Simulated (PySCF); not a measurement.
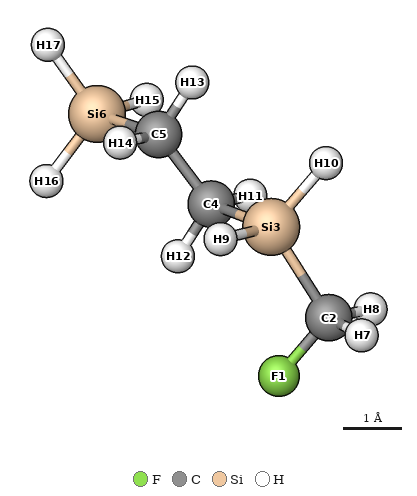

The input geometry of the first run (ball-and-stick view, seen at a tilt; atoms are numbered from 1 in the order of the input). Bond lengths as drawn: C–C 1.53 Å, C–F 1.38 Å, C–H 1.10 to 1.11 Å, C–Si 1.88 to 1.90 Å and H–Si 1.50 Å.

# What a change does: NMR shielding calculation on C$_{3}$H$_{11}$FSi$_{2}$

System: C$_{3}$H$_{11}$FSi$_{2}$, SMILES FC[SiH2]CC[SiH3].
Method of the first run: GIAO CAM-B3LYP/pcSseg-1 NMR shielding, non-relativistic, gas phase (PySCF 2.14.0).

The geometry comes from this level: PBE0-D3(BJ)/def2-SVP. Text and figures count atoms from 1; the logs count them from 0 in places.

**Input, the first run**
```
{"job": {"kind": "nmr", "xc": "CAM-B3LYP", "basis": "pcSseg-1", "pop": false}, "charge": 0, "multiplicity": 1}
F      2.559376    -2.159123     0.165976
C      2.954638    -0.900208    -0.252031
Si     1.756230     0.388537     0.469538
C     -0.009372    -0.046796    -0.019852
C     -1.071543     0.882029     0.582443
Si    -2.838810     0.406749     0.115190
H      3.995110    -0.722569     0.073531
H      2.951436    -0.874989    -1.356924
H      1.885247     0.392419     1.959511
H      2.147023     1.739084    -0.048971
H     -0.069124    -0.044990    -1.122809
H     -0.177503    -1.094773     0.284631
H     -0.904111     1.925938     0.263959
H     -1.001698     0.891245     1.684396
H     -2.997590     0.425089    -1.373002
H     -3.146803    -0.974357     0.601410
H     -3.826030     1.358894     0.713396
```

The first line tells a small driver script what to run in PySCF; the rest is the geometry in Å.

Hardware: 1 CPU thread, shared host.

**Output (the first run)**
```
coarse grid: 14416 points
cycle   1  E = -799.5271951755  dE =  1.612e-01  |g| = 5.252e-01  |ddm| = 3.415e+00
cycle   2  E = -799.5213375984  dE =  5.858e-03  |g| = 6.207e-01  |ddm| = 6.918e-01
cycle   3  E = -799.5803175883  dE = -5.898e-02  |g| = 4.525e-02  |ddm| = 3.598e-01
cycle   4  E = -799.5806391673  dE = -3.216e-04  |g| = 2.116e-02  |ddm| = 5.015e-02
cycle   5  E = -799.5807292580  dE = -9.009e-05  |g| = 5.916e-03  |ddm| = 1.984e-02
cycle   6  E = -799.5807379192  dE = -8.661e-06  |g| = 9.577e-04  |ddm| = 6.623e-03
final grid: 128176 points
cycle   7  E = -799.6260822233  dE = -1.721e-05  |g| = 4.536e-03  |ddm| = 1.096e-02
cycle   8  E = -799.6260815508  dE =  6.724e-07  |g| = 5.158e-03  |ddm| = 6.521e-03
cycle   9  E = -799.6260863128  dE = -4.762e-06  |g| = 3.816e-04  |ddm| = 3.054e-03
cycle  10  E = -799.6260863327  dE = -1.992e-08  |g| = 1.390e-04  |ddm| = 3.708e-04
cycle  11  E = -799.6260863365  dE = -3.787e-09  |g| = 4.229e-05  |ddm| = 1.423e-04
cycle  12  E = -799.6260863369  dE = -3.924e-10  |g| = 6.412e-06  |ddm| = 4.194e-05
converged SCF energy = -799.6260863369

GIAO shielding tensors (ppm)
atom      isotropic    diamagn.    paramagn.     s11        s22        s33       span
  0 F      476.098     475.289       0.809    423.799    475.274    529.222    105.422
  1 C      105.314     247.736    -142.423     57.801     79.763    178.376    120.575
  2 Si     377.049     880.229    -503.180    334.751    366.234    430.162     95.412
  3 C      177.718     254.054     -76.337    164.613    175.608    192.932     28.318
  4 C      179.091     249.374     -70.283    166.776    179.747    190.749     23.973
  5 Si     404.384     878.145    -473.761    372.757    376.858    463.536     90.780
  6 H       26.676      26.577       0.099     22.653     26.306     31.068      8.414
  7 H       26.782      29.483      -2.701     22.688     26.590     31.067      8.379
  8 H       27.274      29.440      -2.166     23.878     26.015     31.929      8.051
  9 H       27.513      29.592      -2.079     24.390     26.053     32.095      7.706
 10 H       30.814      34.058      -3.243     25.491     30.516     36.436     10.945
 11 H       30.376      33.806      -3.429     24.603     30.739     35.787     11.184
 12 H       30.795      31.070      -0.275     25.537     29.943     36.906     11.368
 13 H       30.772      31.037      -0.266     25.395     30.046     36.875     11.480
 14 H       27.547      28.440      -0.892     24.410     25.925     32.306      7.896
 15 H       27.516      28.383      -0.868     24.353     25.949     32.246      7.893
 16 H       27.344      27.471      -0.127     23.948     25.072     33.011      9.063
```

The second run used a changed input.

**The two runs side by side**

| quantity | the first run | the second run |
| --- | --- | --- |
| outcome | converged | converged |
| total energy (hartree) | −799.626086 | −799.215072 |
| HOMO (eV) | −9.29 | −7.96 |
| LUMO (eV) | 1.55 | 0.56 |
| dipole moment (D) | 1.72 | 1.68 |
| shielding of F1 (ppm) | 476.1 | 471.0 |
| shielding of C2 (ppm) | 105.3 | 108.8 |
| shielding of Si3 (ppm) | 377.0 | 385.4 |
| shielding of C4 (ppm) | 177.7 | 179.3 |
| shielding of C5 (ppm) | 179.1 | 180.7 |
| shielding of Si6 (ppm) | 404.4 | 411.7 |
| shielding of H10 (ppm) | 27.5 | 27.4 |
| SCF iterations | 12 | 12 |
| basis functions | 171 | 171 |
| wall time (shared host) | 25 s | 20 s |

What was changed in the input?

The change (lines with − go, lines with + come):
```diff
-"xc": "CAM-B3LYP"
+"xc": "PBE0"
-"pop": false
```

The total energies belong to different methods, so their difference says nothing on which is more stable or more accurate. The HOMO goes from −9.29 to −7.96 eV. The LUMO goes from 1.55 to 0.56 eV. The dipole moment goes from 1.72 to 1.68 D. Of all shieldings, the largest change is that of Si3, by +8.4 ppm. The functional changes from CAM-B3LYP to PBE0. The number of SCF iterations is the same.

**Output (the second run)**
```
coarse grid: 14416 points
cycle   1  E = -799.1214329025  dE =  9.830e-02  |g| = 5.107e-01  |ddm| = 3.458e+00
cycle   2  E = -799.0852569769  dE =  3.618e-02  |g| = 6.921e-01  |ddm| = 8.674e-01
cycle   3  E = -799.1727167078  dE = -8.746e-02  |g| = 5.105e-02  |ddm| = 5.200e-01
cycle   4  E = -799.1730905077  dE = -3.738e-04  |g| = 2.318e-02  |ddm| = 4.311e-02
cycle   5  E = -799.1732045410  dE = -1.140e-04  |g| = 5.708e-03  |ddm| = 2.034e-02
cycle   6  E = -799.1732117888  dE = -7.248e-06  |g| = 1.500e-03  |ddm| = 6.285e-03
final grid: 128176 points
cycle   7  E = -799.2150556574  dE = -2.352e-05  |g| = 8.396e-03  |ddm| = 1.915e-02
cycle   8  E = -799.2150431347  dE =  1.252e-05  |g| = 1.131e-02  |ddm| = 1.590e-02
cycle   9  E = -799.2150724355  dE = -2.930e-05  |g| = 5.744e-04  |ddm| = 8.806e-03
cycle  10  E = -799.2150724806  dE = -4.503e-08  |g| = 2.256e-04  |ddm| = 5.723e-04
cycle  11  E = -799.2150724888  dE = -8.228e-09  |g| = 4.446e-05  |ddm| = 1.938e-04
cycle  12  E = -799.2150724891  dE = -3.363e-10  |g| = 1.950e-05  |ddm| = 5.035e-05
converged SCF energy = -799.2150724891

GIAO shielding tensors (ppm)
atom      isotropic    diamagn.    paramagn.     s11        s22        s33       span
  0 F      471.019     474.544      -3.525    418.879    471.706    522.471    103.592
  1 C      108.765     248.202    -139.437     62.155     83.966    180.175    118.020
  2 Si     385.449     880.661    -495.212    343.928    375.323    437.097     93.170
  3 C      179.277     254.690     -75.413    166.112    176.763    194.957     28.845
  4 C      180.665     250.056     -69.391    168.347    180.637    193.010     24.663
  5 Si     411.675     878.614    -466.940    380.517    385.461    469.046     88.529
  6 H       26.606      26.591       0.016     22.508     26.238     31.072      8.564
  7 H       26.716      29.276      -2.560     22.554     26.539     31.056      8.503
  8 H       27.138      29.304      -2.166     23.720     25.869     31.824      8.105
  9 H       27.358      29.466      -2.108     24.206     25.896     31.972      7.767
 10 H       30.685      33.881      -3.196     25.276     30.402     36.378     11.102
 11 H       30.260      33.635      -3.375     24.382     30.657     35.741     11.358
 12 H       30.659      30.975      -0.316     25.288     29.828     36.862     11.574
 13 H       30.640      30.946      -0.306     25.154     29.934     36.832     11.678
 14 H       27.418      28.292      -0.874     24.255     25.784     32.216      7.962
 15 H       27.387      28.241      -0.854     24.194     25.809     32.157      7.963
 16 H       27.197      27.450      -0.253     23.763     24.888     32.941      9.178
```
